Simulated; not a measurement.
# MgAlF5: which structure is lowest, part 2 of 4

2 trial structures of MgAlF5 are relaxed, then compared.

DFT PBE, scalar-relativistic, plane waves, PAW. The steps go on from the part before.

## (4) The relaxation (candidate A)

Input file input.yaml:

```yaml
crystal:
  lattice:
    - [3.2559509707, 0.0, 0.0]
    - [0.0, 3.2559509707, 0.0]
    - [0.0, 0.0, 6.4295493495]
  atoms:
    - { symbol: Mg, position: [0.0, 0.0, 0.0] }
    - { symbol: Al, position: [0.0, 0.0, 0.5] }
    - { symbol: F, position: [0.5, 0.5, 0.0] }
    - { symbol: F, position: [0.0, 0.5, 0.322575871] }
    - { symbol: F, position: [0.5, 0.0, 0.322575871] }
    - { symbol: F, position: [0.0, 0.5, 0.677424129] }
    - { symbol: F, position: [0.5, 0.0, 0.677424129] }
basis:
  ecutwfc: 420
kpoints:
  mp_grid: { grid: [8, 8, 4] }
hamiltonian:
  xc: pbe
scf:
  occupations: { method: gaussian, width: 0.02 }
output:
  forces: true
  stress: true
  eigenvalues: true
relax:
  adjacent_minimum: "off"
  f_tol: 0.01
  max_steps: 80
  cell: { stress_tol: 0.05 }
```

Command:

```sh
$ dft run input.yaml --threads 1 --pin off --max-ram 2560MiB --backend cpu --events-out ev --progress --plain --runs-dir out
```

Output:

```text
Warning: RAYON_NUM_THREADS=1 ignored (pool sized by the plan → 1); use --threads N
Engine: dft, aarch64-unknown-linux-gnu
Pseudopotentials: kind: paw
Pseudopotential: Mg, paw, valence charge 10, recommended cutoff 420 eV (normal), Mg.paw
Pseudopotential: Al, paw, valence charge 3, recommended cutoff 420 eV (normal), Al.paw
Pseudopotential: F, paw, valence charge 7, recommended cutoff 420 eV (normal), F.paw
Functional definition: PBE
  parameter kappa = 0.804
  parameter beta = 0.06672455060314922
  exchange = pbe_x(kappa = kappa, mu = beta*pi^2/3)
  correlation = pbe_c(beta = beta)
Crystal: 7 atoms, lattice volume = 68.161 Å³
Basis set: ecut = 420 eV, 1357 PW (Γ), exchange–correlation on 48×48×90 points (8 copies of the dense FFT grid, shifted against one another)
Bands: 31, of which v1, the nominal top of the filled ones, is band 24 counted from 1 (23 counted from 0)
Symmetry: 16 space group operations
Space group: P4/mmm (ITA 123), of the structure as read, at distance tolerance 4.1e-5 Å
k-points: 45 of 256
Non-local potential: Mg, projectors of the file, l = 0: 3, l = 1: 2, l = 2: 1
Non-local potential: Al, projectors of the file, l = 0: 2, l = 1: 2, l = 2: 1
Non-local potential: F, projectors of the file, l = 0: 2, l = 1: 2, l = 2: 1
PAW form: soft (Blöchl's): semilocal exchange-correlation on the pseudo side does not see the compensation charge
PAW one-centre angular grid: Mg, 110 points (default); XC on 64 Gauss nodes
PAW one-centre angular grid: Al, 110 points (default); XC on 64 Gauss nodes
PAW one-centre angular grid: F, 110 points (default); XC on 64 Gauss nodes
Initial density: superposition of atomic densities (neutral atoms: chi_scale 0, normalization atom), corrected by the library's trained network
Initial wavefunctions: pseudopotential atomic-orbital guess
Functional: x = pbe(κ = 0.804, μ = 0.2195149727645171), c = pbe(β = 0.06672455060314922)
SCF iter   1: F=—  HF=-6509.070984 eV  |F-HF|=—  |Δ(HF+E_count)|=         —  Δρ=3.30e-3  dr2=7.96e-3  ethr=1.77e-3  ⟨swp⟩=6.2  Hψ=6557  notcnv=0
preconditioner: auto → none  [insulator: Δε(μ)=2.846 eV  Ē_g=17.963 eV  σ=0.020 eV  W_gap=1.00  n_scr=16 (ndim 8)  ℏωp=28.4 eV  f_vac=0.009  D(μ)=0.00/eV (n_scr^D=0)  ε∞_Penn≈3.5]
SCF iter   2: F=—  HF=-6509.069291 eV  |F-HF|=—  |Δ(HF+E_count)|=   1.69e-3  Δρ=1.33e-3  dr2=7.19e-4  ethr=1.66e-5  ⟨swp⟩=2.3  Hψ=2636  notcnv=0  defer=75
SCF iter   3: F=—  HF=-6509.069498 eV  |F-HF|=—  |Δ(HF+E_count)|=   2.07e-4  Δρ=3.60e-4  dr2=4.49e-5  ethr=1.50e-6  ⟨swp⟩=2.2  Hψ=2203  notcnv=0  defer=75
SCF iter   4: F=—  HF=-6509.069404 eV  |F-HF|=—  |Δ(HF+E_count)|=   9.39e-5  Δρ=7.14e-5  dr2=2.13e-6  ethr=9.35e-8  ⟨swp⟩=2.0  Hψ=2074  notcnv=0  defer=75
iter 5 did not close the SCF: its close was put off for the readings that it lacked (scf_convergence_deferred on its scf_iter line)
SCF iter   5: F=-6509.069406 eV  HF=-6509.069405 eV  |F-HF|=9.00e-8  |Δ(HF+E_count)|=   1.13e-6  Δρ=1.63e-5  dr2=6.47e-8  ethr=4.45e-9  ⟨swp⟩=2.0  Hψ=2024  notcnv=0  defer=75
SCF iter   6: F=-6509.069406 eV  HF=-6509.069406 eV  |F-HF|=1.92e-9  |Δ(HF+E_count)|=   1.02e-7  Δρ=2.82e-6  dr2=2.84e-9  ethr=1.35e-10  ⟨swp⟩=7.2  Hψ=6104  notcnv=0
SCF 1 converged in 6 iterations: F = -6509.069406 eV  dr2 = 2.84e-9
relax step   1: F+E_penalty+E_count = -6509.06940551 eV  Δ(F+E_penalty+E_count) = +0.000e0 eV  max|allowed force component| = 2.583e-3 eV/Å  Δτ_max = 0.0000 Å  P = +0.072 GPa  Ω = 68.161 Å³  (6 SCF iters, dr2 threshold 1.00e-7 eV, accepted)
Crystal: 7 atoms, lattice volume = 68.224 Å³
Basis set: ecut = 420 eV, 1365 PW (Γ), exchange–correlation on 48×48×90 points (8 copies of the dense FFT grid, shifted against one another)
Initial density: handed on by an earlier stage of this run
Initial wavefunctions: those handed on with the density
iter 1 solved again at ethr=5.85e-8 eV; its pass at ethr=3.10e-3 eV (dr2=2.81e-5 eV) is discarded
SCF iter   1: F=—  HF=-6509.069264 eV  |F-HF|=—  |Δ(HF+E_count)|=         —  Δρ=1.73e-4  dr2=2.65e-5  ethr=5.85e-8  ⟨swp⟩=2.0  Hψ=6630  notcnv=0
preconditioner: auto → none  [insulator: Δε(μ)=2.769 eV  Ē_g=17.941 eV  σ=0.020 eV  W_gap=1.00  n_scr=16 (ndim 8)  ℏωp=28.4 eV  f_vac=0.010  D(μ)=0.00/eV (n_scr^D=0)  ε∞_Penn≈3.5]
SCF iter   2: F=—  HF=-6509.069118 eV  |F-HF|=—  |Δ(HF+E_count)|=   1.46e-4  Δρ=8.75e-5  dr2=3.06e-6  ethr=5.53e-8  ⟨swp⟩=2.1  Hψ=2027  notcnv=0
SCF iter   3: F=—  HF=-6509.069117 eV  |F-HF|=—  |Δ(HF+E_count)|=   5.56e-7  Δρ=2.81e-5  dr2=2.12e-7  ethr=6.38e-9  ⟨swp⟩=2.2  Hψ=1796  notcnv=0
iter 4 did not close the SCF: its close was put off for the readings that it lacked (scf_convergence_deferred on its scf_iter line)
SCF iter   4: F=-6509.069117 eV  HF=-6509.069117 eV  |F-HF|=3.33e-9  |Δ(HF+E_count)|=   2.80e-9  Δρ=5.23e-6  dr2=9.86e-9  ethr=4.42e-10  ⟨swp⟩=2.1  Hψ=2051  notcnv=0
iter 5 did not close the SCF: its close was put off for the readings that it lacked (scf_convergence_deferred on its scf_iter line)
SCF iter   5: F=-6509.069117 eV  HF=-6509.069117 eV  |F-HF|=1.49e-10  |Δ(HF+E_count)|=  9.11e-10  Δρ=8.89e-7  dr2=3.23e-10  ethr=2.05e-11  ⟨swp⟩=2.0  Hψ=2136  notcnv=0
SCF iter   6: F=-6509.069117 eV  HF=-6509.069117 eV  |F-HF|=6.37e-12  |Δ(HF+E_count)|=  1.97e-10  Δρ=1.04e-7  dr2=3.53e-12  ethr=1.00e-12  ⟨swp⟩=1.0  Hψ=3980  notcnv=0
SCF 2 converged in 6 iterations: F = -6509.069117 eV  dr2 = 3.53e-12
relax step   2: F+E_penalty+E_count = -6509.06911700 eV  Δ(F+E_penalty+E_count) = +2.885e-4 eV  max|allowed force component| = 1.063e-3 eV/Å  Δτ_max = 0.0010 Å  P = +0.009 GPa  Ω = 68.224 Å³  energy of the carried Pulay correction = -3.330e-4 eV  (6 SCF iters, dr2 threshold 1.11e-7 eV, accepted)
Initial wavefunctions: pseudopotential atomic-orbital guess (no wavefunctions were taken with the density)
iter 1 solved again at ethr=4.05e-8 eV; its pass at ethr=3.10e-3 eV (dr2=1.94e-5 eV) is discarded
SCF iter   1: F=—  HF=-6509.069473 eV  |F-HF|=—  |Δ(HF+E_count)|=         —  Δρ=5.75e-5  dr2=7.55e-8  ethr=4.05e-8  ⟨swp⟩=3.5  Hψ=10426  notcnv=0
preconditioner: auto → none  [insulator: Δε(μ)=2.763 eV  Ē_g=17.939 eV  σ=0.020 eV  W_gap=1.00  n_scr=16 (ndim 8)  ℏωp=28.4 eV  f_vac=0.010  D(μ)=0.00/eV (n_scr^D=0)  ε∞_Penn≈3.5]
SCF iter   2: F=—  HF=-6509.069354 eV  |F-HF|=—  |Δ(HF+E_count)|=   1.20e-4  Δρ=2.87e-5  dr2=2.17e-8  ethr=1.57e-10  ⟨swp⟩=2.8  Hψ=2661  notcnv=0
SCF iter   3: F=—  HF=-6509.069358 eV  |F-HF|=—  |Δ(HF+E_count)|=   4.43e-6  Δρ=1.23e-5  dr2=3.00e-9  ethr=4.52e-11  ⟨swp⟩=2.0  Hψ=2027  notcnv=0
iter 4 did not close the SCF: its close was put off for the readings that it lacked (scf_convergence_deferred on its scf_iter line)
SCF iter   4: F=-6509.069359 eV  HF=-6509.069359 eV  |F-HF|=3.89e-9  |Δ(HF+E_count)|=   9.98e-7  Δρ=8.64e-7  dr2=5.41e-11  ethr=6.25e-12  ⟨swp⟩=2.0  Hψ=2392  notcnv=0
iter 5 did not close the SCF: its close was put off for the readings that it lacked (scf_convergence_deferred on its scf_iter line)
SCF iter   5: F=-6509.069359 eV  HF=-6509.069359 eV  |F-HF|=5.46e-12  |Δ(HF+E_count)|=   3.91e-9  Δρ=1.22e-7  dr2=5.18e-12  ethr=1.00e-12  ⟨swp⟩=1.9  Hψ=2163  notcnv=0
SCF iter   6: F=-6509.069359 eV  HF=-6509.069359 eV  |F-HF|=0.00e0  |Δ(HF+E_count)|=  6.37e-12  Δρ=3.80e-8  dr2=4.03e-13  ethr=1.00e-12  ⟨swp⟩=2.1  Hψ=3996  notcnv=0
SCF 3 converged in 6 iterations: F = -6509.069359 eV  dr2 = 4.03e-13
relax step   3: F+E_penalty+E_count = -6509.06935928 eV  Δ(F+E_penalty+E_count) = -2.423e-4 eV  max|allowed force component| = 1.048e-3 eV/Å  Δτ_max = 0.0000 Å  P = +0.019 GPa  Ω = 68.224 Å³  stress off target by 4.15e-2 GPa  SCF on the basis re-selected at this cell (its energy is not comparable with the rows above)  (6 SCF iters)
basis re-selected at this cell: Δ(F+E_penalty+E_count) = -2.423e-4 eV, ΔP = +0.010 GPa vs the last step (what re-selecting the basis moved, of the pressure what is left beyond the Pulay correction that the steps carried, after the strain that the cell walked since its last selection, with what the two solves' SCF thresholds leave and, on support functions, any second-order correction that the steps lacked; it is no measure of the basis error at this ecutwfc). This SCF's stress stands 4.15e-2 GPa from its target on what of the cell is left free (relax.cell.stress_tol is 5.00e-2 GPa) and its largest allowed force component is 1.05e-3 eV/Å (relax.f_tol is 1.00e-2 eV/Å): within both
SCF converged after 6 iterations
Free energy (F): -6509.069359 eV
Harris-Foulkes:  -6509.069359 eV  (|F-HF|=0.00e0)
Internal energy: -6509.069359 eV  (E = F + TS)
E sigma→0 (E₀):  -6509.069359 eV
Fermi energy:    6.789823 eV
--- Per-component energies (eV) ---
  E_band       = -462.804401
  E_kinetic    = 1141.545432
  E_local      = -4025.930601  (includes V_loc(G=0)·N_el)
  E_nonlocal   = 469.967654
  E_hartree    = 1449.257448
  E_xc         = -470.144115
  E_vxc        = -581.297274  (∫ρ·V_xc dr)
  E_paw        = -1764.080723  (= ΣΔE_a)
  E_vpaw       = -365.615063  (= ΣTr[D̂ρ^β])
  E_aug_tail   = 0.010564  (compensation charges beyond the density's cutoff)
  E_ewald      = -3309.695017
  E_smearing   = -0.000000  (= −TS)
  E_closure    = -0.000000  (closes the sum)
  Σ components = -6509.069359   (vs F -6509.069359, Δ=0.00e0)
--- Forces (eV/Å), atoms counted from 1 ---
  atom   1  Mg     0.00000000    -0.00000000     0.00000000
  atom   2  Al    -0.00000000    -0.00000000     0.00000000
  atom   3  F      0.00000000    -0.00000000    -0.00000000
  atom   4  F     -0.00000000     0.00000000     0.00104788
  atom   5  F      0.00000000     0.00000000     0.00104788
  atom   6  F      0.00000000     0.00000000    -0.00104788
  atom   7  F     -0.00000000     0.00000000    -0.00104788
  max |Σ_I F_I| component: 6.85e-29 eV/Å
--- Stress (GPa, compression-positive) ---
        0.041527       0.000000       0.000000
        0.000000       0.041527       0.000000
        0.000000       0.000000      -0.026580
  P = ⅓ Tr σ = 0.0188 GPa (0.188 kbar)
--- Band table (eV; the first three rows and the last of 45) ---
  k-point 0: bands = ["-70.1975", "-36.9763", "-36.9289", "-36.9289", "-17.8243", "-16.9344", "-16.3392", "-15.6033", "-15.0239", "-0.7710", "0.2385", "0.2385", "1.0503", "1.0503", "1.3478", "1.8667", "2.0930", "2.0930", "3.9082", "3.9414", "4.2743", "4.2743", "4.5539", "4.5539", "8.1709", "12.6000", "13.2211", "16.6887", "16.8875", "18.5903", "18.5903"]
  k-point 1: bands = ["-70.1975", "-36.9763", "-36.9289", "-36.9289", "-17.7921", "-17.0243", "-16.2792", "-15.6023", "-15.0251", "-0.8586", "0.2685", "0.2685", "0.9873", "0.9873", "1.6445", "1.8945", "2.1295", "2.1295", "3.5400", "3.8990", "4.2621", "4.2621", "4.5668", "4.5668", "8.6111", "11.5425", "14.3196", "16.7784", "16.9280", "18.2538", "18.6693"]
  k-point 2: bands = ["-70.1975", "-36.9763", "-36.9289", "-36.9289", "-17.7545", "-17.1094", "-16.2297", "-15.6013", "-15.0263", "-0.9362", "0.3030", "0.3030", "0.9216", "0.9216", "1.9232", "2.0644", "2.1628", "2.1628", "3.0578", "3.8553", "4.2503", "4.2503", "4.5783", "4.5783", "9.2044", "10.7472", "15.1753", "16.8022", "16.8705", "17.6281", "18.7656"]
  k-point 44: bands = ["-70.1962", "-36.9742", "-36.9396", "-36.9396", "-16.5496", "-16.5496", "-16.2349", "-15.9213", "-15.9213", "-2.4076", "-1.1756", "-0.0152", "0.7697", "0.7697", "0.8641", "0.8641", "1.1950", "3.1942", "3.6857", "3.6857", "3.8786", "4.2866", "5.1822", "5.4075", "11.8201", "13.8136", "16.0986", "16.0986", "16.6021", "17.3272", "17.3272"]
--- Relaxed structure (2 steps of the walk, 2 accepted, 1 SCFs on fresh bases) ---
  F+E_penalty+E_count = -6509.06935928 eV   max|allowed force component| = 1.048e-3 eV/Å   (the final SCF, on the basis selected at the relaxed cell)
  cell:  # Å, volume = 68.2244 Å³
    - [3.2556430477418385, 2.3986098849698486e-36, 0.0]
    - [2.3986098849698486e-36, 3.2556430477418385, 0.0]
    - [0.0, 0.0, 6.436739355420121]
  atoms:
    - { symbol: Mg, position: [8.747229027425107e-37, 9.902523427273706e-38, 0.0] }
    - { symbol: Al, position: [-1.4358658969546874e-36, -1.3203364569698274e-37, 0.5000000000000001] }
    - { symbol: F, position: [0.5, 0.5, 0.0] }
    - { symbol: F, position: [-2.8057149710608837e-37, 0.5, 0.32273127975507515] }
    - { symbol: F, position: [0.5, -1.3203364569698284e-37, 0.32273127975507515] }
    - { symbol: F, position: [-3.961009370909483e-37, 0.5, 0.677268720244925] }
    - { symbol: F, position: [0.5, 9.902523427273702e-38, 0.677268720244925] }
```

Run time: 18 s. Hardware: 1 thread of Arm Neoverse V1, shared host; peak memory 0.36 GiB.

Step by step:

| step | E - E(step 1) (eV/cell) | largest force component (eV/Å) | pressure (GPa) | volume (Å³) |
| --- | --- | --- | --- | --- |
| 1 | 0.0000 | 0.0026 | 0.07 | 68.16 |
| 2 | 0.0003 | 0.0011 | 0.01 | 68.22 |
| 3 | 0.0000 | 0.0010 | 0.02 | 68.22 |

Step 1 is the start. Step 3 repeats the geometry before it on a plane-wave basis chosen anew for that cell, so its energy need not be comparable with the rows above.

|  | before | after | change |
| --- | --- | --- | --- |
| a (Å) | 3.256 | 3.256 | 0.0 % |
| b (Å) | 3.256 | 3.256 | 0.0 % |
| c (Å) | 6.430 | 6.437 | +0.1 % |
| volume (Å³/atom) | 9.74 | 9.75 | +0.1 % |
| shortest distance (Å) | 1.988 | 1.988 | 0.0 % |
| space group (0.01 Å) | P4/mmm | P4/mmm | same |

The run keeps the 16 symmetry operations of the start, so it could not have lowered the symmetry.

## (5) Candidate B: YbGa5Co type (P4/mmm, No. 123)

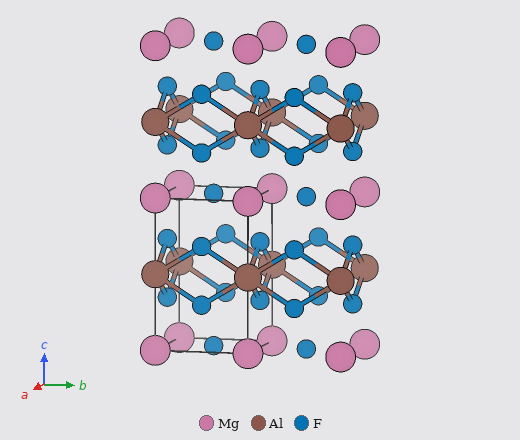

The start of candidate B, seen slightly off an axis (magnesium pink, aluminium brown, fluorine blue); 1×2×2 cells, with atoms on the faces drawn twice.

```cif
data_structure
_symmetry_space_group_name_H-M 'P4/mmm'
_symmetry_Int_Tables_number 123
_cell_length_a 3.6521
_cell_length_b 3.6521
_cell_length_c 5.8635
_cell_angle_alpha 90.000
_cell_angle_beta 90.000
_cell_angle_gamma 90.000
_cell_volume 78.21
loop_
_atom_site_label
_atom_site_type_symbol
_atom_site_symmetry_multiplicity
_atom_site_Wyckoff_symbol
_atom_site_fract_x
_atom_site_fract_y
_atom_site_fract_z
_atom_site_occupancy
Mg1 Mg 1 a 0.00000 0.00000 0.00000 1
Al1 Al 1 b 0.00000 0.00000 0.50000 1
F1 F 1 c 0.50000 0.50000 0.00000 1
F2 F 4 i 0.50000 0.00000 0.30735 1
```

## (6) Quick check of gap, pressure and forces (candidate B)

Input file input.yaml:

```yaml
crystal:
  lattice:
    - [3.652139564, 0.0, 0.0]
    - [0.0, 3.652139564, 0.0]
    - [0.0, 0.0, 5.8634708466]
  atoms:
    - { symbol: Mg, position: [0.0, 0.0, 0.0] }
    - { symbol: Al, position: [0.0, 0.0, 0.5] }
    - { symbol: F, position: [0.5, 0.5, 0.0] }
    - { symbol: F, position: [0.5, 0.0, 0.30735] }
    - { symbol: F, position: [0.0, 0.5, 0.30735] }
    - { symbol: F, position: [0.5, 0.0, 0.69265] }
    - { symbol: F, position: [0.0, 0.5, 0.69265] }
basis:
  ecutwfc: 420
kpoints:
  mp_grid: { grid: [6, 6, 4] }
hamiltonian:
  xc: pbe
scf:
  occupations: { method: gaussian, width: 0.1 }
  lower_state_search: "off"
output:
  forces: true
  stress: true
  eigenvalues: true
```

Command:

```sh
$ dft run input.yaml --threads 1 --pin off --max-ram 2560MiB --backend cpu --events-out ev --progress --plain --runs-dir out
```

Output, shortened:

```text
Warning: RAYON_NUM_THREADS=1 ignored (pool sized by the plan → 1); use --threads N
[...]
[... 5 set-up lines as earlier in the session ...]
[...]
Crystal: 7 atoms, lattice volume = 78.208 Å³
[...]
  atom   4  F      0.00000000     0.00000000     0.12499676
  atom   5  F      0.00000000     0.00000000     0.12499676
  atom   6  F      0.00000000     0.00000000    -0.12499676
  atom   7  F      0.00000000     0.00000000    -0.12499676
[...]
--- Stress (GPa, compression-positive) ---
      -29.791269       0.000000       0.000000
        0.000000     -29.791269       0.000000
        0.000000       0.000000      16.056275
  P = ⅓ Tr σ = -14.5088 GPa (-145.088 kbar)
--- Band table (eV; the first three rows and the last of 30) ---
[...]
```

Run time: 4.1 s. Hardware: 1 thread of Arm Neoverse V1, shared host; peak memory 0.33 GiB.

From the probe: pressure -14.5 GPa, largest force 0.12 eV/Å, gap on this mesh 0.58 eV. Stress or forces are large, so a loose relaxation on a coarse mesh comes first.

(Continued in part 3 of 4.)
